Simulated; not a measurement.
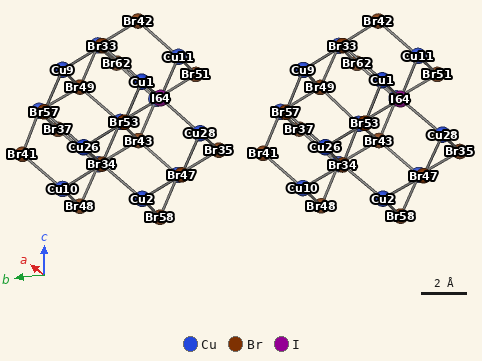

Two geometries of crystalline Cu32Br30I2 (a generated structure, set up in P1), drawn at one scale. One is the start of a relaxation, the other its converged end. A ball-and-stick model of the atoms within 5.0 Å of the atom that moves most (axes of the cell of the calculation (origin shifted)), seen from a free direction.

Computed with DFT, PBEsol, PAW, plane waves. Set-up: plane-wave cutoff 420 eV; k-point mesh 1 × 1 × 1; mesh shifted by (0.25, 0.25, 0.25); no spin polarisation; cell relaxed at fixed shape; force threshold 0.03 eV/Å; at most 80 steps.

Question: Which one is relaxed?

Answer: The right one is the relaxed one. The atom that moves furthest relative to the cell is a Cu atom (0.17 Å roughly along [1 1 −1]). By element the largest moves are Cu 0.17 Å, I 0.08 Å, Br 0.08 Å. Cell: a = b = c 11.211 → 11.214 Å (0.0 %). Volume +0.1 %. Some distances before and after: Cu–I 2.388 → 2.537 Å, Cu–I 2.424 → 2.518 Å, Cu–I 2.455 → 2.531 Å, Br–Cu 2.349 → 2.416 Å. Among the angles between lasting bonds that change: Cu–Br–Cu 111.2° → 105.3°, Br–Cu–I 111.7° → 106.4°, Br–Cu–Br 107.3° → 111.7°. The space group stays P1 (No. 1). The energy falls by 7.1 meV per atom in 3 geometry steps. Largest force component: 0.95 eV/Å at the start, 0.025 eV/Å at the end. Pressure: 0.34 GPa at the start and 0.03 GPa at the end.

Time and hardware: the run behind this (64 atoms in its input) took 4.9 s of wall time on one NVIDIA GB200 GPU, with 8 threads of Arm Neoverse V2. Launch command: `dft run in.yaml --threads 8 --pin off --max-ram 118750MiB --runs-dir r --events-out ev --progress --plain --backend cuda --devices 0, --max-vram 170GiB`. The host was shared, and the program was a development build.
